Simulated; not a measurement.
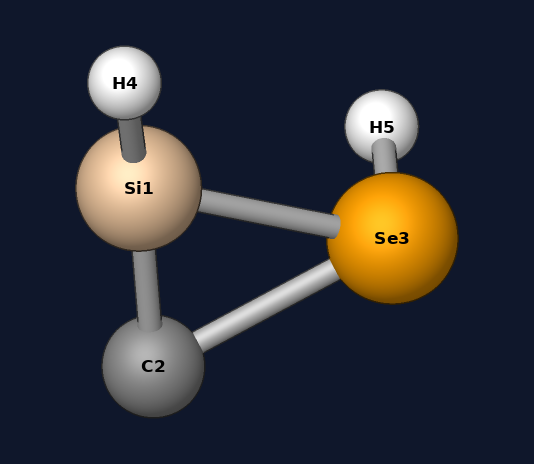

The questions are on Mulliken charges. The geometry was computed by an optimisation with PBE0-D4/def2-TZVP. No frequency run is at hand to confirm it as a minimum. Properties computed with RKS PBE0-D4/def2-TZVP.

Q: Which atom carries the highest charge (most positive or least negative)?

A: H5 (0.12 e).

Q: And the lowest?

A: C2 (−0.27 e).

Give the Mulliken charges atom by atom.

```tsv
atom	value (e)
Si1	0.09
C2	−0.27
Se3	0.00
H4	0.05
H5	0.12
```

Mulliken values depend strongly on the basis set and can even reverse the polarity of a bond.

Timing: the PBE0-D4/def2-TZVP run behind this (5 atoms in its input) needed 2.5 min of wall time on 2 threads of AMD EPYC 7571. The host was shared, and the program was a development build.
